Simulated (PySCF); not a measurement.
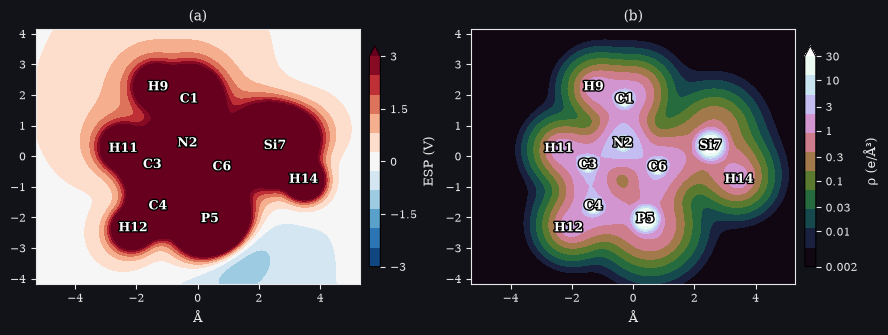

*C4H8NPSi. (a) molecular electrostatic potential; (b) total electron density on the plane of atoms C3, N2 and C6.*

Geometry: GFN2-xTB.

Method: CAM-B3LYP/def2-SVPD, SCF density, gas phase (PySCF).

```json
{"atom": "C", "x (Å)": "-0.2461", "y (Å)": "1.3094", "z (Å)": "-0.9714"}
{"atom": "N", "x (Å)": "0.4619", "y (Å)": "0.2807", "z (Å)": "-0.2590"}
{"atom": "C", "x (Å)": "1.8038", "y (Å)": "0.1287", "z (Å)": "-0.3231"}
{"atom": "C", "x (Å)": "2.2700", "y (Å)": "-0.9228", "z (Å)": "0.4086"}
{"atom": "P", "x (Å)": "0.9645", "y (Å)": "-1.7669", "z (Å)": "1.2208"}
{"atom": "C", "x (Å)": "-0.1607", "y (Å)": "-0.6435", "z (Å)": "0.5204"}
{"atom": "Si", "x (Å)": "-2.0161", "y (Å)": "-0.6816", "z (Å)": "0.7798"}
{"atom": "H", "x (Å)": "-0.8996", "y (Å)": "0.8703", "z (Å)": "-1.7284"}
{"atom": "H", "x (Å)": "0.4677", "y (Å)": "1.9698", "z (Å)": "-1.4614"}
{"atom": "H", "x (Å)": "-0.8599", "y (Å)": "1.8960", "z (Å)": "-0.2860"}
{"atom": "H", "x (Å)": "2.3867", "y (Å)": "0.8128", "z (Å)": "-0.9161"}
{"atom": "H", "x (Å)": "3.3071", "y (Å)": "-1.1969", "z (Å)": "0.4745"}
{"atom": "H", "x (Å)": "-2.6949", "y (Å)": "-0.8250", "z (Å)": "-0.5165"}
{"atom": "H", "x (Å)": "-2.3252", "y (Å)": "-1.8061", "z (Å)": "1.6527"}
{"atom": "H", "x (Å)": "-2.4636", "y (Å)": "0.5831", "z (Å)": "1.3833"}
```

**Interpret the plot.**

The plane passes through C, N, P, Si and H nuclei. C–N (1.35 Å): ρ at the midpoint is about 2.4 e/Å³. C–C (1.36 Å): the density is about 2.2 e/Å³ at the midpoint. C–P (1.74 Å): the density is about 1.3 e/Å³ at the midpoint. C–Si (1.87 Å): the density is about 0.95 e/Å³ at the midpoint. C–H (1.07 Å): ρ at the midpoint is about 2 e/Å³. Outside the dense part of the molecule the potential is most negative (−1.1 V) near P5.

Timing: the TDDFT CAM-B3LYP/def2-SVPD run behind this (15 atoms in its input) took 50 s of wall time on one thread of Arm Neoverse V1, with a peak memory of 0.97 GiB. The host was shared with other jobs.
